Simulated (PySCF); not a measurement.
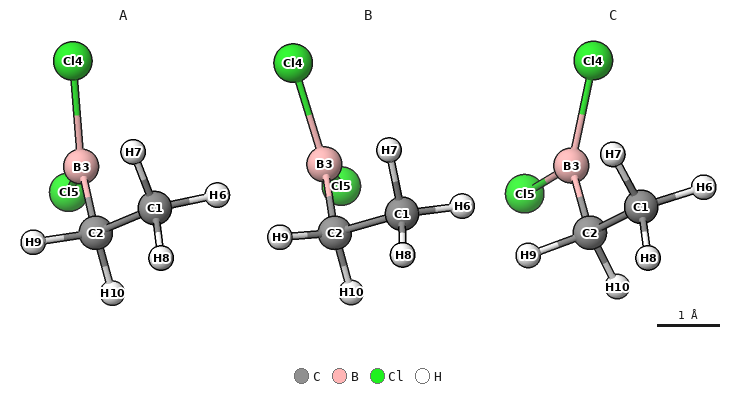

3 geometries from one relaxation of C2H5BCl2, in shuffled order. The picture is a ball-and-stick view, seen from a free direction.

The start comes from GFN2-xTB. Its atoms were then displaced at random by about 0.03 Å.

Theory: PBE0-D3(BJ)/def2-SVP geometry optimisation, gas phase (PySCF). 

Q: Order the frames from highest to lowest energy.

A: B, A, C. They are steps 0, 9, 23, at +0.478 eV, +0.024 eV relative to the last. The largest move after the best rigid fit is that of Cl5, 1.01 Å. By element the largest moves are Cl 1.01 Å, H 0.42 Å, C 0.22 Å, B 0.11 Å. Among the contacts that change: C2–H9 1.030 → 1.109 Å, C1–H7 1.164 → 1.100 Å, C1–C2 1.468 → 1.522 Å, C1–H6 1.054 → 1.101 Å. Among the angles between lasting bonds that change: H9–C2–H10 110.6° → 103.4°, C2–C1–H6 118.1° → 111.3°, C1–C2–H10 105.6° → 111.6°. Among other motions, groups turn about C2–B3 by about 55°. Over 23 geometry steps the energy falls by 0.478 eV.

Cost: the PBE0-D3(BJ)/def2-SVP geometry optimisation behind this (10 atoms in its input) took 74 s of wall time on one thread of Intel Xeon Platinum 8488C, with a peak memory of 0.42 GiB. The host was shared with other jobs.
